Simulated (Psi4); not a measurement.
# SnHF$_{3}$: single-point calculation

The run: single-point calculation of SnHF$_{3}$, SMILES [F][SnH]([F])[F]. Method and program: PBE/def2-SVP, RKS, core potentials def2 (Psi4 1.11).

The geometry comes from this level: PBE0-D4/def2-TZVP.

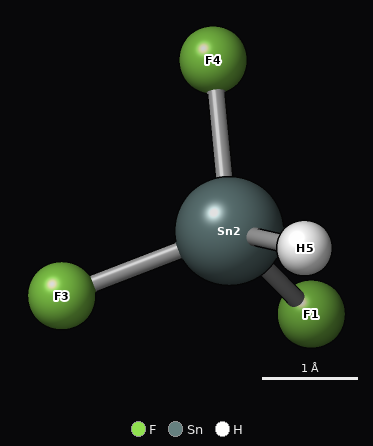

**Figure 1.** The structure as given in the input (ball-and-stick view, seen at a tilt; atoms are numbered from 1 in the order of the input). Sticks mark near contacts.

Input (job.py):
```python
import psi4

psi4.set_memory('1600 MB')
psi4.set_num_threads(1)
psi4.core.set_output_file('f3hsn.out', False)

geom = psi4.geometry("""
0 1
F     -0.323900    -0.547900     1.727700
Sn     0.127200    -0.006800    -0.027200
F     -0.794900     1.623400    -0.288200
F     -0.742700    -1.246700    -1.159400
H      1.784200     0.104500    -0.294300
symmetry c1
""")

psi4.set_options({
    'basis': 'def2-SVP',
    'reference': 'rks',
    'scf_type': 'df',
    'guess': 'sap',
})

result = psi4.energy('pbe')
print(f'total energy {result:.8f} hartree = {result * 27.211386:.5f} eV')
for k, v in sorted(psi4.core.scalar_variables().items()):
    print(f'{k:45s} {v:18.10f}')
```

Run on 1 thread of Intel Xeon (Granite Rapids), 64 GiB of memory available, shared host.

Run as:
```bash
python job.py
```

Log:
```
=> Loading Basis Set <=

    Name: DEF2-SVP
    Role: ORBITAL
    Keyword: BASIS

    !!!  WARNING: ECP capability is in beta. Please check occupations closely.  !!!

         ---------------------------------------------------------
                                   SCF
                              RKS Reference
                        1 Threads,   1525 MiB Core
         ---------------------------------------------------------

  ==> Geometry <==

    Molecular point group: c1
    Full point group: C1

    Geometry (in Angstrom), charge = 0, multiplicity = 1:

       Center              X                  Y                   Z               Mass
    ------------   -----------------  -----------------  -----------------  -----------------
         F           -0.220947403360    -0.525626659640     1.717787363516    18.998403162730
         SN           0.230152596640     0.015473340360    -0.037112636484   119.902201630000
         F           -0.691947403360     1.645673340360    -0.298112636484    18.998403162730
         F           -0.639747403360    -1.224426659640    -1.169312636484    18.998403162730
         H            1.887152596640     0.126773340360    -0.304212636484     1.007825032230

  Running in c1 symmetry.

  Rotational constants: A =      0.15125  B =      0.15123  C =      0.09860 [cm^-1]
  Rotational constants: A =   4534.29026  B =   4533.71422  C =   2955.84683 [MHz]
  Nuclear repulsion =  220.782515960944806

  Charge       = 0
  Multiplicity = 1
  Electrons    = 50
  Nalpha       = 25
  Nbeta        = 25

  ==> Algorithm <==

  SCF Algorithm Type is DF.
  DIIS enabled.
  MOM disabled.
  Fractional occupation disabled.
  Guess Type is SAP.
  Energy threshold   = 1.00e-06
  Density threshold  = 1.00e-06
  Integral threshold = 1.00e-12

  ==> Primary Basis <==

  Basis Set: DEF2-SVP
    Blend: DEF2-SVP
    Number of shells: 31
    Number of basis functions: 73
    Number of Cartesian functions: 78
    Spherical Harmonics?: true
    Max angular momentum: 2

  Core potential: DEF2-SVP
    Number of shells: 4
    Number of ECP primitives: 18
    Number of ECP core electrons: 28
    Max angular momentum: 3

  ==> DFT Potential <==

   => LibXC <=

    Version 7.1.2

   => Composite Functional: PBE <=

    PBE GGA Exchange-Correlation Functional

    Deriv               =              1
    GGA                 =           TRUE
    Meta                =          FALSE

    Exchange Hybrid     =          FALSE
    MP2 Hybrid          =          FALSE

   => Exchange Functionals <=

    1.0000     XC_GGA_X_PBE

   => Correlation Functionals <=

    1.0000     XC_GGA_C_PBE

   => LibXC Density Thresholds  <==

    XC_GGA_C_PBE:  1.00E-12
    XC_GGA_X_PBE:  1.00E-15

   => Molecular Quadrature <=

    Radial Scheme          =       TREUTLER
    Pruning Scheme         =           NONE
    Nuclear Scheme         =       TREUTLER

    Blocking Scheme        =         OCTREE
    BS radius alpha        =              1
    Pruning alpha          =              1
    Radial Points          =             75
    Spherical Points       =            302
    Total Points           =         108901
    Total Blocks           =            874
    Max Points             =            256
    Max Functions          =             71
    Weights Tolerance      =       1.00E-15

   => Loading Basis Set <=

    Name: (DEF2-SVP AUX)
    Role: JKFIT
    Keyword: DF_BASIS_SCF

  ==> Integral Setup <==

  DFHelper Memory: AOs need 0.021 GiB; user supplied 0.951 GiB.
  SCF_SUBTYPE=INCORE selected. In-core MEM_DF algorithm will be used.
  Using in-core AOs.

  ==> MemDFJK: Density-Fitted J/K Matrices <==

    J tasked:                   Yes
    K tasked:                    No
    wK tasked:                   No
    Memory [MiB]:               974
    Algorithm:                 Core
    Schwarz Cutoff:           1E-12
    Mask sparsity (%):       2.1392
    Fitting Condition:        1E-10

   => Auxiliary Basis Set <=

  Basis Set: (DEF2-SVP AUX)
    Blend: DEF2-UNIVERSAL-JKFIT
    Number of shells: 127
    Number of basis functions: 467
    Number of Cartesian functions: 608
    Spherical Harmonics?: true
    Max angular momentum: 5

  Cached 100.0% of DFT collocation blocks in 0.166 [GiB].

  Minimum eigenvalue in the overlap matrix is 4.0803585857E-02.
  Reciprocal condition number of the overlap matrix is 1.1606954021E-02.
    Using symmetric orthogonalization.

  ==> Pre-Iterations <==

  ==> SAP guess <==

   => Molecular Quadrature <=

    Radial Scheme          =       TREUTLER
    Pruning Scheme         =           NONE
    Nuclear Scheme         =       TREUTLER

    Blocking Scheme        =         OCTREE
    BS radius alpha        =              1
    Pruning alpha          =              1
    Radial Points          =             75
    Spherical Points       =            302
    Total Points           =         108901
    Total Blocks           =            874
    Max Points             =            256
    Max Functions          =             71
    Weights Tolerance      =       1.00E-15

   -------------------------------------------------------
    Irrep   Nso     Nmo     Nalpha   Nbeta   Ndocc  Nsocc
   -------------------------------------------------------
     A         73      73      25      25      25       0
   -------------------------------------------------------
    Total      73      73      25      25      25       0
   -------------------------------------------------------

  ==> Iterations <==

                           Total Energy        Delta E     RMS |[F,P]|

   @DF-RKS iter   1:  -324.19230198446655   -3.24192e+02   2.80842e-01 ADIIS
   @DF-RKS iter   2:  -511.42678800809711   -1.87234e+02   4.56049e-02 DIIS/ADIIS
   @DF-RKS iter   3:  -509.99025867608782    1.43653e+00   4.22274e-02 DIIS/ADIIS
   @DF-RKS iter   4:  -513.89798718820919   -3.90773e+00   5.58259e-03 DIIS/ADIIS
   @DF-RKS iter   5:  -513.95308387060538   -5.50967e-02   1.54392e-03 DIIS/ADIIS
   @DF-RKS iter   6:  -513.95795839027130   -4.87452e-03   1.20914e-03 DIIS/ADIIS
   @DF-RKS iter   7:  -513.96069257406884   -2.73418e-03   5.12722e-04 DIIS/ADIIS
   @DF-RKS iter   8:  -513.96127062179175   -5.78048e-04   5.30322e-05 DIIS
   @DF-RKS iter   9:  -513.96127634251366   -5.72072e-06   1.24506e-05 DIIS
   @DF-RKS iter  10:  -513.96127657745956   -2.34946e-07   7.67922e-06 DIIS
   @DF-RKS iter  11:  -513.96127669146301   -1.14003e-07   5.73025e-07 DIIS
  Energy and wave function converged.

  ==> Post-Iterations <==

   Electrons on quadrature grid:
      Ntotal   =   49.9999921820 ; deviation = -7.818e-06

    Orbital Energies [Eh]
    ---------------------

    Doubly Occupied:

       1A    -24.245209     2A    -24.245188     3A    -24.245182
       4A     -4.963575     5A     -3.346259     6A     -3.346258
       7A     -3.343646     8A     -1.074524     9A     -1.074521
      10A     -1.049733    11A     -1.009064    12A     -1.009062
      13A     -0.999816    14A     -0.958522    15A     -0.958516
      16A     -0.505567    17A     -0.393642    18A     -0.390281
      19A     -0.390272    20A     -0.342366    21A     -0.342359
      22A     -0.335231    23A     -0.335225    24A     -0.330741
      25A     -0.328867

    Virtual:

      26A     -0.105091    27A     -0.030581    28A     -0.030564
      29A      0.056110    30A      0.109154    31A      0.194969
      32A      0.221105    33A      0.221116    34A      0.333662
      35A      0.333671    36A      0.384539    37A      0.486097
      38A      0.486101    39A      0.639460    40A      1.096072
      41A      1.096091    42A      1.096586    43A      1.155491
      44A      1.155499    45A      1.165725    46A      1.229178
      47A      1.229197    48A      1.282510    49A      1.446410
      50A      1.446432    51A      1.597591    52A      1.597645
      53A      1.607768    54A      1.782457    55A      2.945970
      56A      2.959080    57A      2.959194    58A      2.978628
      59A      2.978814    60A      2.978917    61A      2.980595
      62A      2.989841    63A      2.990103    64A      3.048051
      65A      3.058894    66A      3.058916    67A      3.075913
      68A      3.131863    69A      3.131974    70A     14.842883
      71A     15.107871    72A     15.108083    73A     51.755658

    Final Occupation by Irrep:
              A
    DOCC [    25 ]
    NA   [    25 ]
    NB   [    25 ]

  @DF-RKS Final Energy:  -513.96127669146301

   => Energetics <=

    Nuclear Repulsion Energy =            220.7825159609448065
    One-Electron Energy =               -1235.2733069974356113
    Two-Electron Energy =                 550.1569193309344428
    DFT Exchange-Correlation Energy =     -49.6274049859066295
    Empirical Dispersion Energy =           0.0000000000000000
    VV10 Nonlocal Energy =                  0.0000000000000000
    Total Energy =                       -513.9612766914630129

Computation Completed

Properties will be evaluated at   0.000000,   0.000000,   0.000000 [a0]

Properties computed using the SCF density matrix

 Multipole Moments:

 ------------------------------------------------------------------------------------
     Multipole            Electronic (a.u.)      Nuclear  (a.u.)        Total (a.u.)
 ------------------------------------------------------------------------------------

 L = 1.  Multiply by 2.5417464519 to convert [e a0] to [Debye]
 Dipole X            :         14.4437728          -13.2720571            1.1717157
 Dipole Y            :          0.9712117           -0.8923910            0.0788207
 Dipole Z            :         -2.3292219            2.1402437           -0.1889782
 Magnitude           :                                                    1.1894718

 ------------------------------------------------------------------------------------

	total time  =          3 seconds =       0.05 minutes
```

Standard output:
```
total energy -513.96127669 hartree = -13985.59869 eV
CURRENT ENERGY                                   -513.9612766915
CURRENT REFERENCE ENERGY                         -513.9612766915
DD SOLVATION ENERGY                                 0.0000000000
DFT FUNCTIONAL TOTAL ENERGY                      -513.9612766915
DFT TOTAL ENERGY                                 -513.9612766915
DFT VV10 ENERGY                                     0.0000000000
DFT XC ENERGY                                     -49.6274049859
GRID ELECTRONS ALPHA                               24.9999960910
GRID ELECTRONS BETA                                24.9999960910
GRID ELECTRONS TOTAL                               49.9999921820
NUCLEAR REPULSION ENERGY                          220.7825159609
ONE-ELECTRON ENERGY                             -1235.2733069974
PCM POLARIZATION ENERGY                             0.0000000000
PE ENERGY                                           0.0000000000
SCF ITERATION ENERGY                             -513.9612766915
SCF ITERATIONS                                     11.0000000000
SCF TOTAL ENERGY                                 -513.9612766915
TWO-ELECTRON ENERGY                               550.1569193309
XC GRID RADIAL POINTS                              75.0000000000
XC GRID SPHERICAL POINTS                          302.0000000000
XC GRID TOTAL POINTS                           108901.0000000000
```

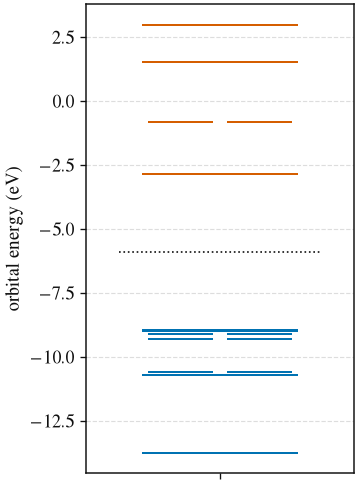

**Figure 2.** Orbital energies near the frontier; the dotted line parts filled from empty levels, and levels within 0.02 eV of each other stand side by side. Highest filled −8.95 eV, lowest empty −2.86 eV, 6.09 eV apart.

Results in brief:

```json
{"quantity": "outcome", "value": "converged"}
{"quantity": "total energy", "value": "−513.961277 hartree"}
{"quantity": "basis functions", "value": "73"}
{"quantity": "HOMO", "value": "−8.95 eV"}
{"quantity": "LUMO", "value": "−2.86 eV"}
{"quantity": "dipole moment", "value": "3.02 D"}
{"quantity": "wall time", "value": "3.3 s"}
{"quantity": "peak memory", "value": "0.39 GiB"}
```
